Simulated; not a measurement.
# Calculations on CH$_{6}$BFO

Part 1: Relaxation

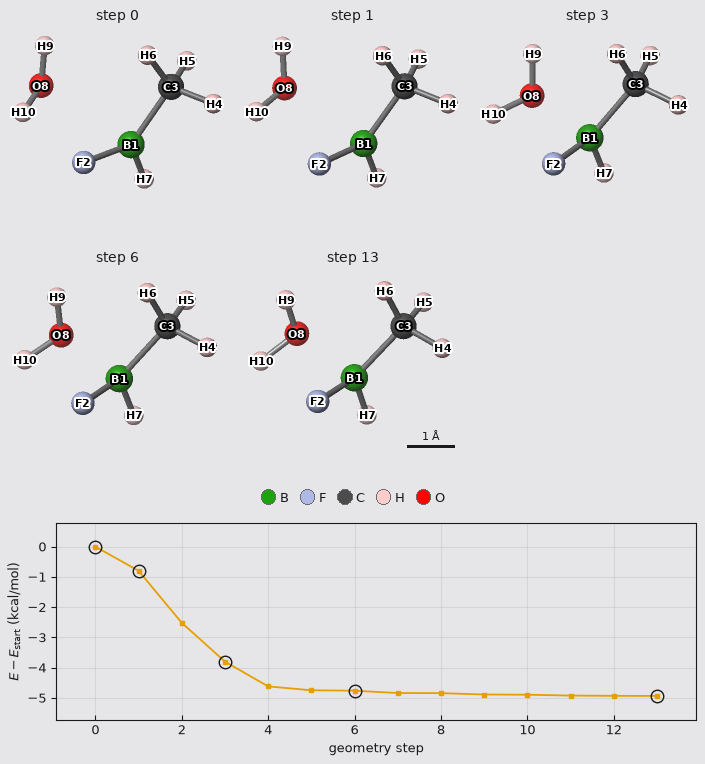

Frames of a relaxation of CH₆BFO, marked on the history of the run. Style: ball-and-stick. Shown at a tilt.

The run was meant to prepare an end point of a later path (reaction) calculation, from a guessed geometry; whether the relaxed structure still is that end point isn't judged here.

Method: RKS PBE0-D4/6-31G*. Set-up: no spin polarisation; force threshold 0.03 eV/Å; at most 50 steps.

Describe the path.

O8 moves most after the best rigid fit: 0.53 Å. By element the largest moves are O 0.53 Å, H 0.51 Å, B 0.32 Å, F 0.17 Å, C 0.11 Å. Among the contacts that change: B1–O8 2.604 → 1.787 Å, B1–F2 1.335 → 1.379 Å, B1–C3 1.563 → 1.586 Å, O8–H10 0.984 → 0.971 Å. Among the angles between lasting bonds that change: C3–B1–H7 123.5° → 119.9°, F2–B1–C3 119.8° → 116.6°. After 13 geometry steps the energy has fallen by 4.93 kcal/mol. Largest force component: 0.7 eV/Å at the start, 0.017 eV/Å at the end. From step 0 to 1: O8 moves most (0.19 Å), energy −0.80 kcal/mol. From step 1 to 3: H9 moves most (0.38 Å), energy −3.00 kcal/mol. From step 3 to 6: H9 moves most (0.23 Å), energy −0.96 kcal/mol. From step 6 to 13: H9 moves most (0.19 Å), energy −0.17 kcal/mol.

| step | E − E(0), kcal/mol | largest force component, eV/Å |
| --- | --- | --- |
| 0 | 0.00 | 0.7034 |
| 1 | -0.80 | 1.4723 |
| 2 | -2.52 | 1.5050 |
| 3 | -3.80 | 1.4888 |
| 4 | -4.62 | 0.2251 |
| 5 | -4.75 | 0.0949 |
| 6 | -4.76 | 0.2101 |
| 7 | -4.84 | 0.0562 |
| 8 | -4.84 | 0.1372 |
| 9 | -4.89 | 0.0969 |
| 10 | -4.89 | 0.0667 |
| 11 | -4.92 | 0.0926 |
| 12 | -4.93 | 0.0876 |
| 13 | -4.93 | 0.0172 |

Part 2: Relaxation

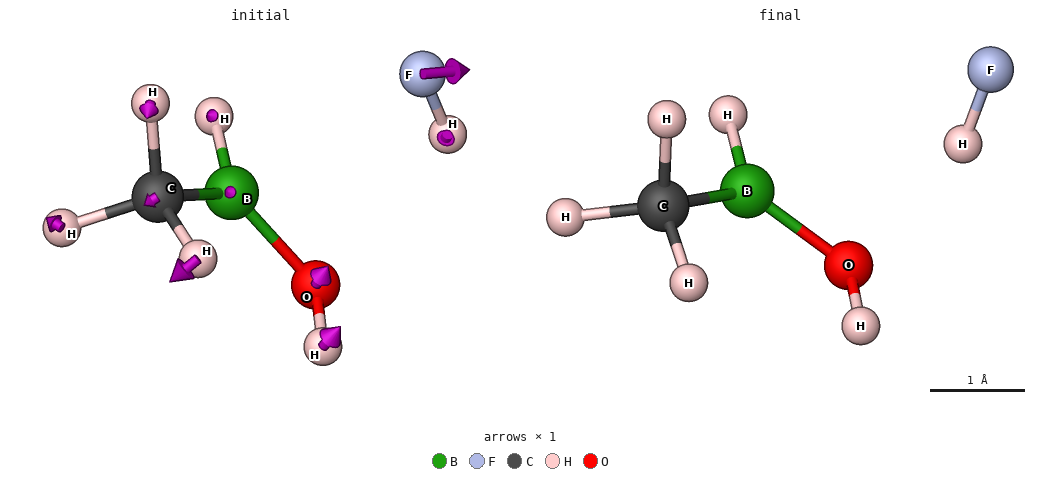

The structure of CH6BFO before (left) and after (right) a relaxation, at one scale. The purple arrows give the displacements, at their true length.

A ball-and-stick model, seen at a tilt.

The run was meant to prepare an end point of a later path (reaction) calculation, from a guessed geometry; whether the relaxed structure still is that end point isn't judged here.

All numbers below come from RKS PBE0-D4/6-31G*. Set-up: no spin polarisation; force threshold 0.03 eV/Å; at most 50 steps.

Question: What changed between the two?

Answer: The F atom moves most after the best rigid fit: 0.64 Å. Largest moves by element: F 0.64 Å, H 0.42 Å, O 0.33 Å, C 0.18 Å, B 0.10 Å. Some distances before and after: B–O 1.390 → 1.373 Å, F–H 0.931 → 0.941 Å. After 13 geometry steps the energy has fallen by 0.076 eV. Largest force component: 0.62 eV/Å at the start, 0.01 eV/Å at the end.

Limits of the set-up: the start holds two separate molecules, 2.2 Å apart at their closest, whose relative position is a soft coordinate.

Part 3: Path

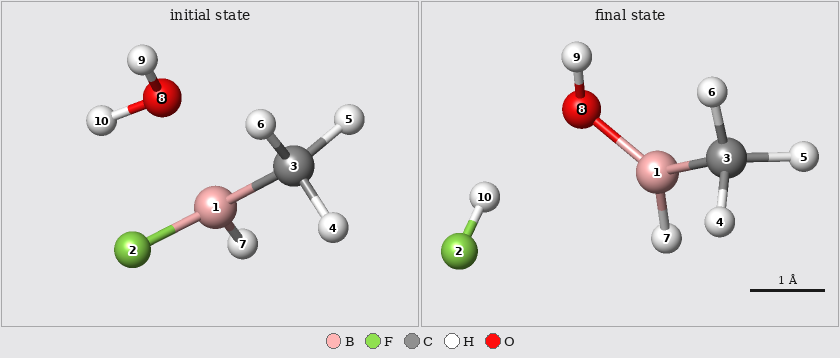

The two relaxed end points of a path for CH6BFO. The picture is a ball-and-stick view, seen from a free direction.

Method: RKS PBE0-D4/6-31G*.

Run with 5 movable images; climbing image; force threshold 0.05 eV/Å; iteration limit 60.

Start:
```xyz
10

B     0.0753   -0.0073    0.1453
F     0.1387   -0.6633    1.3566
C     1.3955   -0.0129   -0.7342
H     1.5310   -1.0079   -1.1768
H     1.3514    0.6998   -1.5658
H     2.3069    0.1906   -0.1526
H    -1.0070   -0.0555   -0.3918
O     0.0097    1.6781    0.7349
H     0.8815    1.8424    1.1294
H    -0.6079    1.6324    1.4827
```

End:
```xyz
10

B     0.1568    0.6200   -0.2900
F    -0.6520   -0.3912    2.3434
C     1.4929    0.1130   -0.9248
H     1.5807   -0.9694   -0.7594
H     1.4757    0.2435   -2.0144
H     2.4027    0.5873   -0.5366
H    -0.9205    0.2396   -0.6479
O     0.1192    1.5519    0.7178
H     1.0077    1.8349    0.9777
H    -0.5882    0.4668    1.9618
```

Question: What barrier does the band find between them, and by what path?

Answer: The highest point, image 3, lies 18.6 kcal/mol above the start and 9.6 kcal/mol above the end; the end is at +9.0 kcal/mol relative to the start. Breaking: B1–F2 (1.38 → 1.69 at the top → 2.93 Å), O8–H10 (0.97 → 1.31 at the top → 1.80 Å). Forming: B1–O8 (1.79 → 1.51 at the top → 1.37 Å), F2–H10 (2.42 → 1.10 at the top → 0.94 Å). The band converged in 12 iterations. The largest component of the band force went from 7.9 to 0.022 eV/Å. The climbing image converged on the top of the path. Its vibrational analysis gives one imaginary mode (764i cm⁻¹), as a transition state must have.

Energies of the converged images:

| image | path (Å) | E (kcal/mol) |
| --- | --- | --- |
| 0 | 0.00 | 0.0 |
| 1 | 0.54 | 0.2 |
| 2 | 1.08 | 3.6 |
| 3 | 1.62 | 18.6 |
| 4 | 2.25 | 10.7 |
| 5 | 2.88 | 9.2 |
| 6 | 3.52 | 9.0 |

The geometry at the top of the path:

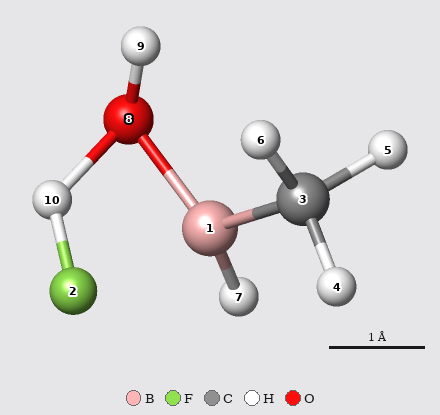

The run took 2.7 min on 1 thread of Arm Neoverse V1 (shared host), peak memory 0.14 GiB.
